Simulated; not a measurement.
# Quasiparticle gap of SnSe2 (1T monolayer), part 2 of 2

Aim: the quasiparticle gap of SnSe2 (1T monolayer), starting from PBE.

PBE, then G0W0 on it, plane waves, PAW. Known limits of the many-body steps: finite bands, screening cutoff and k mesh; no spin-orbit coupling in G0W0; screening cutoff under 40 eV in some runs.

So far. Step 2 (Relaxation): The program's warnings for this run: band table not solved further. Step 3 (Bands along the symmetry lines): Over mesh and path the gap is 0.775 eV, from k = (0.100, 0.000, 0.000) to k = (0.500, 0.000, 0.000). The least direct gap found is 1.118 eV, at k = (0.500, 0.000, 0.000). On the 6×6×1 mesh alone the same run gives 0.786 eV, so that mesh misses an edge of PBE: 0.786 − 0.775 = +0.011 eV.

### Step 4. G0W0 on the 6×6×1 mesh

G0W0 replaces the xc potential by a self-energy built once from the orbitals of the start. Levels are corrected in the window of bands that the input names, at points of the mesh.

This step: G0W0 on PBE, plane waves, PAW; PAW set soft_1.

Contents of input.yaml:

```yaml
crystal:
  lattice:
    - [3.8291208145, 0.0, 0.0]
    - [-1.9145604073, 3.3161158995, 0.0]
    - [0.0, 0.0, 29.6]
  atoms:
    - { symbol: Sn, position: [0.0, 0.0, 0.5] }
    - { symbol: Se, position: [0.3333333333, 0.6666666667, 0.5539893705] }
    - { symbol: Se, position: [0.6666666667, 0.3333333333, 0.4460106295] }
  periodic: [true, true, false]
kpoints:
  mp_grid: { grid: [6, 6, 1] }
hamiltonian:
  xc: pbe
  pseudopotentials: { kind: paw, paw: { folder: soft_1 } }
scf:
  occupations: { method: fixed }
  convergence: { dr2_threshold: 1.0e-10 }
gw:
  n_empty_bands: 499
  ecut_chi: 70.0
  qp_bands: [v2, c2]
  qp_kpoints: band_edges
  screening: { model: contour_deformation }
```

Launch:

```sh
$ dft run input.yaml --threads 3 --pin off --max-ram 92160MiB --backend cuda --events-out ev --progress --plain --runs-dir out --devices 1 --max-vram 13GiB
```

Numbers of over 12 decimals in the logs are rounded to 6 here.

The program printed:

```text
GPUs: using 1 of 1 available (devices: 1).
[...]
GPU FFT provider: cuFFT
GPU libraries: cuBLAS 13.8.2, cuFFT 12.4.0, cuSOLVER 12.3.4
Crystal: 3 atoms, lattice volume = 375.855 Å³
Basis set: ecut = 420 eV, 7323 PW (Γ)
Bands: 28, of which v1, the nominal top of the filled ones, is band 23 counted from 1 (22 counted from 0)
Symmetry: 12 space group operations
[...]
k-points: 7 of 36
[...]
GPU buffer pool allocated for 145800 grid points (all kernels)
[...]
SCF iter  10: F=-16963.464108 eV  HF=-16963.464108 eV  |F-HF|=4.37e-11  |Δ(HF+E_count)|=  1.53e-10  Δρ=6.68e-8  dr2=1.38e-11  ethr=1.00e-12  ⟨swp⟩=21.1  Hψ=1261  notcnv=0
SCF 1 converged in 10 iterations: F = -16963.464108 eV  dr2 = 1.38e-11
[...]
the band table was solved once the SCF had ended and its energy, with any forces and stress, was formed, with the checks that follow a solve (1190 applications of the Hamiltonian). They found nothing against the state; the energy, forces and stress were not computed again (output.eigenvalues in the input reference)
[...]
G₀W₀ screening: q 1/7
[... further progress lines ...]
SCF converged after 10 iterations
Free energy (F): -16963.464108 eV
[...]
Internal energy: -16963.464108 eV  (E = F + TS)
E sigma→0 (E₀):  -16963.464108 eV
Fermi energy:    -5.980859 eV
[...]
--- Band table (eV; the first three rows and the last of 7) ---
  k-point 0: bands = [... 19 lower, -6.4301, -6.4301, -6.0430, -6.0430, -4.3816, -2.8575, -1.3478, -1.3478, ... 1 higher]
  k-point 1: bands = [... 19 lower, -7.2254, -7.0877, -6.9372, -5.9809, -3.7341, -2.1118, -1.0358 (-1.0358°), -0.8102, ... 1 higher]
  k-point 2: bands = [... 19 lower, -8.2313, -7.8639, -6.7285, -6.1902, -4.6768, -1.7998, -0.5925, -0.2721, ... 1 higher]
  k-point 6: bands = [... 19 lower, -9.6012, -9.2336, -6.8415, -6.8415, -4.1754, -0.7480, -0.7480, 0.6121, ... 1 higher]
  ° read free of the cell's end (the report's vacuum.weakly_bound_levels)
--- G₀W₀: contour deformation, 7 samples at zero and on the imaginary axis and 3 off it, 36 q-points, 499 empty bands' worth ---
  eigenvalues of the whole cell's RPA ε∞ on this k-mesh (on a slab, of 1 + 4πα/V) = 1.1718, 3.2866, 3.2866; static W/v taken at q = 0 is 0.509884
  gw.qp_kpoints: band_edges: 6 of 7 stored k-points solved, in 1 pass; an edge of the gap read off the rows below is read off those points alone
    valence top: of the k-points left out ik 5 came nearest to being solved in a further pass, in band 23 (counted from 1, as in the quasiparticle table): it holds the edge there only if its correction is more favourable than any solved in that band by at least 0.542 eV; those differ by 0.099 eV
    conduction bottom: of the k-points left out ik 5 came nearest to being solved in a further pass, in band 24 (counted from 1, as in the quasiparticle table): it holds the edge there only if its correction is more favourable than any solved in that band by at least 0.877 eV; those differ by 0.124 eV
    ik  band        ε_KS         Σx   Σc(E_QP)       V_xc       Z   E_QP_lin       E_QP  E_QP is
     0    22     -6.0430   -17.4890     1.5516   -15.4998  0.7127    -6.4881    -6.4805  root
     0    23     -6.0430   -17.4890     1.5516   -15.4998  0.7127    -6.4881    -6.4805  root
     0    24     -4.3816   -11.1425    -2.7295   -14.4212  0.7563    -3.8221    -3.8324  root
     0    25     -2.8575    -8.1766    -3.6176   -12.2917  0.7633    -2.3521    -2.3600  root
     1    22     -6.9372   -16.4303     2.1042   -13.7623  0.6942    -7.5207    -7.5010  root
     1    23     -5.9809   -17.4697     1.5646   -15.4580  0.7142    -6.4354    -6.4279  root
     1    24     -3.7341   -11.8178    -3.0167   -15.4334  0.7285    -3.1209    -3.1353  root
     1    25     -2.1118    -7.7629    -3.6074   -11.8602  0.7675    -1.6127    -1.6219  root
     2    22     -6.7285   -16.8928     2.0695   -14.2661  0.6985    -7.3038    -7.2857  root
     2    23     -6.1902   -17.3707     1.6695   -15.2317  0.7094    -6.6689    -6.6596  root
     2    24     -4.6768   -10.7045    -2.8526   -14.0760  0.7403    -4.1497    -4.1580  root
     2    25     -1.7998    -7.8911    -3.6761   -12.0715  0.7574    -1.2898    -1.2956  root
     3    22     -6.7162   -16.8703     2.0057   -14.3167  0.6972    -7.2777    -7.2641  root
     3    23     -6.3127   -17.3413     1.7300   -15.1349  0.7056    -6.8006    -6.7890  root
     3    24     -5.1950   -10.7103    -2.6225   -13.8122  0.7422    -4.7097    -4.7156  root
     3    25     -1.8866    -7.7572    -3.6958   -11.9378  0.7648    -1.3921    -1.4017  root
     4    22     -6.9045   -16.4799     1.8402   -14.1468  0.6906    -7.4098    -7.3973  root
     4    23     -6.4743   -16.9590     1.9048   -14.5175  0.7063    -7.0240    -7.0110  root
     4    24     -3.7951   -11.8600    -3.0702   -15.5334  0.7224    -3.1744    -3.1920  root
     4    25     -1.2842    -7.8064    -3.8925   -12.2273  0.7554    -0.7449    -0.7558  root
     6    22     -6.8415   -16.8288     2.0428   -14.2513  0.6925    -7.3918    -7.3763  root
     6    23     -6.8415   -16.8288     2.0428   -14.2513  0.6925    -7.3918    -7.3763  root
     6    24     -4.1754   -11.0837    -2.9958   -14.6533  0.7280    -3.5891    -3.6015  root
     6    25     -0.7480    -7.8996    -3.9316   -12.3685  0.7437    -0.1943    -0.2106  root
```

The job ended after 54 s (1 × NVIDIA H100 80GB HBM3 (shared by 6 runs) with 3 threads of AMD EPYC 7R13 (Zen 3), shared host; peak memory 2 GiB; 81 s of CPU time).

Numbers from this step:

```
bands summed                                    : 522
plane waves in the screening matrix             : 527
q-points in the mesh                            : 36
G0W0 gap over the corrected points              : 1.712 eV
k of the valence top                            : 0, 0.1667, 0
k of the conduction bottom                      : 0, -0.5, 0
starting gap on the mesh                        : 0.7858 eV
Z at the valence top                            : 0.7142
Z at the conduction bottom                      : 0.7422
least direct G0W0 gap over the corrected points : 2.073 eV
```

Over 6 of 7 irreducible mesh points the G0W0 gap is 1.712 eV, from k = (0.000, 0.167, 0.000) to k = (0.000, -0.500, 0.000). The PBE gap of this run on the mesh is 0.786 eV. The two states that bound the G0W0 gap lie that far apart at the start, so the correction of the gap is 1.712 − 0.786 = +0.926 eV.

Labels follow the order of the start: v1 is the top filled band, c1 the lowest empty one; levels that stay degenerate share a row, the window can cut a multiplet, doubted levels are not marked in this list, bands outside the window were not corrected, and the list may be a part of the corrected levels. The levels before and after the correction (eV, zero at the valence-band top of each column):

```csv
,conduction bottom,valence top
Kohn-Sham,0.79,0.00
G0W0,1.71,0.00
```

```csv
,level,occupation,energy (eV)
Kohn-Sham,(0 0.167 0) v2,2,-0.956
Kohn-Sham,(0 0.167 0) v1,2,0.000
Kohn-Sham,(0 0.167 0) c1,0,2.247
Kohn-Sham,(0 0.167 0) c2,0,3.869
Kohn-Sham,(0 -0.5 0) v2,2,-0.735
Kohn-Sham,(0 -0.5 0) v1,2,-0.332
Kohn-Sham,(0 -0.5 0) c1,0,0.786
Kohn-Sham,(0 -0.5 0) c2,0,4.094
G0W0,(0 0.167 0) v2,2,-1.073
G0W0,(0 0.167 0) v1,2,0.000
G0W0,(0 0.167 0) c1,0,3.293
G0W0,(0 0.167 0) c2,0,4.806
G0W0,(0 -0.5 0) v2,2,-0.836
G0W0,(0 -0.5 0) v1,2,-0.361
G0W0,(0 -0.5 0) c1,0,1.712
G0W0,(0 -0.5 0) c2,0,5.026
```

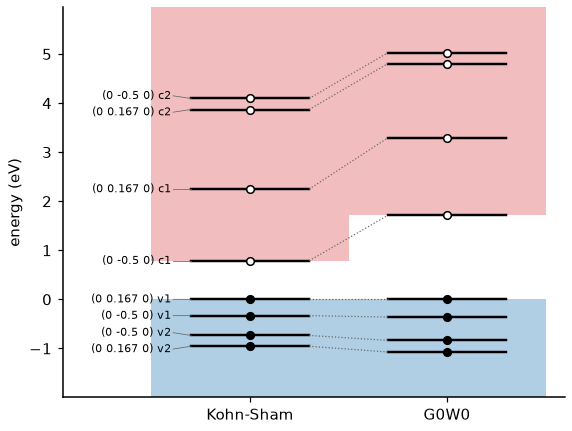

Levels before and after the correction. Shaded: valence and conduction bands. Filled marks are occupied levels, open marks empty ones.

The parts of the quasiparticle energy for the two states that bound the G0W0 gap, in eV on the run's own scale (QP = start + Σx + Σc − Vxc, with Σc at the quasiparticle energy):

```csv
edge,k,band,start,Σx,Σc,Vxc,Z,QP
valence top,"(0.000, 0.167, 0.000)",23,−5.981,−17.470,1.565,−15.458,0.714,−6.428
conduction bottom,"(0.000, -0.500, 0.000)",24,−5.195,−10.710,−2.623,−13.812,0.742,−4.716
```

### Step 5. Spin-orbit coupling

This run has two-component orbitals with spin-orbit coupling.

This step: DFT, PBE with spin-orbit coupling, plane waves, PAW; PAW set soft_1.

Contents of input.yaml:

```yaml
crystal:
  lattice:
    - [3.8291208145, 0.0, 0.0]
    - [-1.9145604073, 3.3161158995, 0.0]
    - [0.0, 0.0, 29.6]
  atoms:
    - { symbol: Sn, position: [0.0, 0.0, 0.5] }
    - { symbol: Se, position: [0.3333333333, 0.6666666667, 0.5539893705] }
    - { symbol: Se, position: [0.6666666667, 0.3333333333, 0.4460106295] }
  periodic: [true, true, false]
kpoints:
  mp_grid: { grid: [6, 6, 1] }
  band_path:
    path:
      - [0.0, 0.0, 0.0]
      - [0.5, 0.0, 0.0]
      - [0.3333333333, 0.3333333333, 0.0]
      - [0.1, 0.0, 0.0]
    npoints: 1
hamiltonian:
  xc: pbe
  pseudopotentials: { kind: paw_fr, paw: { folder: soft_1 } }
scf:
  occupations: { method: fermi_dirac, width: 0.02 }
  n_extra_bands: 10
magnetization:
  noncollinear: true
  spin_orbit: true
output:
  eigenvalues: true
  forces: true
  stress: true
```

The program printed:

```text
[...]
GPUs: using 1 of 1 available (devices: 1).
[...]
non-collinear run that drives no moment, with spin-orbit: no starting moment large enough to seed its density (crystal.atoms[].spin), no starting occupations that ask for one, no magnetisation constraint and no magnetic field, so the semilocal B_xc is pinned to zero
[...]
GPU FFT provider: cuFFT
GPU libraries: cuBLAS 13.8.2, cuFFT 12.4.0, cuSOLVER 12.3.4
Crystal: 3 atoms, lattice volume = 375.855 Å³
Basis set: ecut = 420 eV, 7323 PW (Γ), exchange–correlation on 54×54×400 points (8 copies of the dense FFT grid, shifted against one another)
Bands: 56, of which v1, the nominal top of the filled ones, is band 46 counted from 1 (45 counted from 0)
Symmetry: 12 space group operations + 12 with time reversal
[...]
k-points: 7 of 36
Projection manifold: j_resolved (fully-relativistic pseudo-atomic orbitals)
[...]
GPU buffer pool allocated for 145800 grid points (all kernels)
[...]
SCF iter   1: F=—  HF=-16966.212795 eV  |F-HF|=—  |Δ(HF+E_count)|=         —  Δρ=1.36e-2  dr2=1.03e0  dr2_m=0.00e0 (ungated)  ethr=2.27e-3  |M|=0.00e0 ∫|m|=0.00e0 μB  |m|>n=0.0e0 m-floor=0.0e0 τ_xc=0.0e0  β_m=0.30  ⟨swp⟩=1.4  Hψ=1534  notcnv=0
[...]
spin=Noncollinear: Resta preconditioning applied to the charge; magnetization (m_x, m_y, m_z) channels mix plain (no charge-response kernel on spin).
SCF iter   2: F=—  HF=-16965.979708 eV  |F-HF|=—  |Δ(HF+E_count)|=   2.33e-1  Δρ=8.32e-3  dr2=2.77e-1  dr2_m=0.00e0 (ungated)  ethr=2.25e-3  |M|=0.00e0 ∫|m|=0.00e0 μB  |m|>n=0.0e0 m-floor=0.0e0 τ_xc=0.0e0  β_m=0.44  ⟨swp⟩=3.1  Hψ=274  notcnv=0
[...]
SCF iter   8: F=-16965.937111 eV  HF=-16965.937111 eV  |F-HF|=3.18e-9  |Δ(HF+E_count)|=   4.47e-7  Δρ=2.14e-6  dr2=2.24e-8  dr2_m=0.00e0 (ungated)  ethr=2.17e-10  |M|=0.00e0 ∫|m|=0.00e0 μB  |m|>n=0.0e0 m-floor=0.0e0 τ_xc=0.0e0  ⟨swp⟩=19.4  Hψ=1255  notcnv=0
SCF 1 converged in 8 iterations: F = -16965.937111 eV  dr2 = 2.24e-8
[...]
concurrent solve slots: 2 of 3 are kept, ahead of what memory takes: no pass of the eigensolver takes more rounds on 2
[...]
SCF converged after 8 iterations
Magnetization: |M| = 0.0000 μB,  M = (+0.0000, +0.0000, +0.0000) μB
Absolute magnetization: 0.0000 μB (∫|m|)
  site 0: m = (+0.0000, +0.0000, +0.0000) μB, |m| = 0.0000 μB  (R = 1.13 Å)
  site 1: m = (+0.0000, +0.0000, +0.0000) μB, |m| = 0.0000 μB  (R = 1.13 Å)
  site 2: m = (+0.0000, +0.0000, +0.0000) μB, |m| = 0.0000 μB  (R = 1.13 Å)
Free energy (F): -16965.937111 eV
[...]
Internal energy: -16965.937111 eV  (E = F + TS)
E sigma→0 (E₀):  -16965.937111 eV
Fermi energy:    -5.550246 eV
[...]
--- Forces (eV/Å), atoms counted from 1 ---
  atom   1  Sn     0.00000000     0.00000000     0.00000000
  atom   2  Se    -0.00000000    -0.00000000     0.08572702
  atom   3  Se     0.00000000     0.00000000    -0.08572702
  max |Σ_I F_I| component: 1.16e-18 eV/Å
--- 2D stress c σ (N/m, compression-positive) ---
        1.010677       0.000000       0.000000
        0.000000       1.010677       0.000000
        0.000000       0.000000       0.000000
  P = ½ c Tr σ = 1.0107 N/m
--- Band table (eV; the first three rows and the last of 7) ---
  k-point 0: bands = [... 42 lower, -6.1878, -6.1878, -5.9064, -5.9064, -4.3650, -4.3650, -2.8976, -2.8976, ... 6 higher]
  k-point 1: bands = [... 42 lower, -6.9043, -6.9043, -5.9686, -5.9686, -3.7284, -3.7284, -2.1475, -2.1475, ... 6 higher]
  k-point 2: bands = [... 42 lower, -6.7518, -6.7518, -6.1680, -6.1680, -4.6658, -4.6658, -1.8191, -1.8191, ... 6 higher]
  k-point 6: bands = [... 42 lower, -6.8753, -6.8753, -6.8035, -6.8035, -4.1688, -4.1688, -0.8442, -0.8442, ... 6 higher]
  ° read free of the cell's end (the report's vacuum.weakly_bound_levels)
```

The job ended after 9 s (1 × NVIDIA H100 80GB HBM3 (shared by 6 runs) with 3 threads; peak memory 1.1 GiB).

This step gave:

* gap: 0.7295 eV
* valence top at: Γ
* conduction bottom at: M
* least direct gap: 1.104 eV
* cell height: 29.60 Å
* thickness between outer atoms: 3.196 Å
* ionisation potential (top face): 5.906 eV
* electron affinity (top face): 5.177 eV

Over mesh and listed points the gap is 0.730 eV, from k = Γ to k = (0.500, 0.000, 0.000). The least direct gap found is 1.104 eV, at k = (0.500, 0.000, 0.000). PBE+SOC against PBE: 0.730 − 0.775 = −0.045 eV. Mesh, set of files and cutoff are the same, but the valence top lies at another k point, so this need not be the shift of one pair of states. The spin-orbit run sees mesh and listed points alone, so its gap is an upper bound: the coupling can move an edge off these points, and the change over the zone, its sign included where it is small, is not known.

### Step 6. Side by side

Each gap is the least one over the points named; times are wall times on shared hosts, not benchmarks. A G0W0 time includes the run's own self-consistent start. Runs with listed points see these and the mesh alone, so an edge that moves elsewhere is missed. Rows marked * are further runs, not shown as steps, whose inputs differ from the G0W0 step on the same start in the columns given; solver thresholds can differ too. Symmetry makes (0.500, 0.000, 0.000) and (0.000, -0.500, 0.000) one point.

```csv
level,mesh,"files, cutoff","bands summed, screening",points,gap (eV),valence top,conduction bottom,least direct gap (eV),time
PBE,6×6×1,"soft_1 PAW, 420 eV",-,mesh and path,0.775,"(0.100, 0.000, 0.000)","(0.500, 0.000, 0.000)",1.118,16 s
PBE+SOC,6×6×1,"soft_1 PAW, 420 eV",-,mesh and listed points,0.730,Γ,"(0.500, 0.000, 0.000)",1.104,9 s
G0W0@PBE*,6×6×1,"soft_1 PAW, 420 eV","222, 38 eV",6 of 7 irreducible mesh points,1.687,"(0.000, 0.167, 0.000)","(0.000, -0.500, 0.000)",2.070,26 s
G0W0@PBE,6×6×1,"soft_1 PAW, 420 eV","522, 70 eV",6 of 7 irreducible mesh points,1.712,"(0.000, 0.167, 0.000)","(0.000, -0.500, 0.000)",2.073,54 s
```

### Step 7. What came out

```
PBE gap over mesh and path                       : 0.775 eV, from k = (0.100, 0.000, 0.000) to k = (0.500, 0.000, 0.000)
G0W0@PBE gap over 6 of 7 irreducible mesh points : 1.712 eV, from k = (0.000, 0.167, 0.000) to k = (0.000, -0.500, 0.000)
PBE+SOC gap over mesh and listed points          : 0.730 eV
GW settings                                      : 6×6×1 mesh, 499 empty bands, screening to 70 eV, PAW set soft_1 files
known limits                                     : finite bands, screening cutoff and k mesh; no spin-orbit coupling in G0W0; screening cutoff under 40 eV in some runs
```

What this shows: Over 6 of 7 irreducible mesh points the G0W0 gap is 1.712 eV, from k = (0.000, 0.167, 0.000) to k = (0.000, -0.500, 0.000). The PBE gap of this run on the mesh is 0.786 eV. The two states that bound the G0W0 gap lie that far apart at the start, so the correction of the gap is 1.712 − 0.786 = +0.926 eV. The valence state moves by −6.428 − (−5.981) = −0.447 eV and the conduction state by −4.716 − (−5.195) = +0.479 eV, on the run's own scale; with 222 bands the edge states move by −0.158 and +0.744 eV, so the split between the edges depends on the bands and cutoff. Over mesh and path, PBE puts the valence top at k = (0.100, 0.000, 0.000), where no G0W0 correction was computed. The G0W0 gap over the whole zone is therefore not known from this run; at its settings it can only be equal to or under the 1.712 eV found, and no correction is carried over from another point. For the start itself the gap is 0.775 eV over mesh and path and 0.786 eV on the mesh of the G0W0 run. From 222 bands and 38 eV to 522 bands and 70 eV the gap moves by 1.712 − 1.687 = +0.025 eV; bands and screening cutoff rise together, so their parts are not told apart. Two runs can't test a law of convergence, so the limit is not known. PBE+SOC against PBE: 0.730 − 0.775 = −0.045 eV. Mesh, set of files and cutoff are the same, but the valence top lies at another k point, so this need not be the shift of one pair of states. The spin-orbit run sees mesh and listed points alone, so its gap is an upper bound: the coupling can move an edge off these points, and the change over the zone, its sign included where it is small, is not known. What spin-orbit coupling does to the G0W0 levels was not computed, so no sum with the G0W0 gap is formed. The G0W0 runs are scalar-relativistic. No pair of G0W0 runs that differ in the mesh alone is shown (6×6×1 is a supercell whose nearest images lie 23 Å apart), so the error from the mesh is not known here. G0W0 is shown with one set of atomic data (soft_1 PAW), so the error from the files is not known here. A screening cutoff under 40 eV is crude: G0W0@PBE with 222 bands at 38 eV.

[Paths, hosts, dates, memory and timing lines, banners, echoed tables and standing remarks are left out of the program output.]

[Logs are printed without paths, hosts, clocks, repeated set-up lines and the standing remarks that a program may print on its own settings, such as how far it seeks lower states.]

[Runs of the session that timed out or met a known fault of the program may be left out.]

[Cells called generated may have been cut or substituted from an entry of the Crystallography Open Database or the Materials Project.]

[Hosts, paths, dates, database ids (printed as entryN), source tags and the programs' standing remarks are cut or masked in the printed files.]
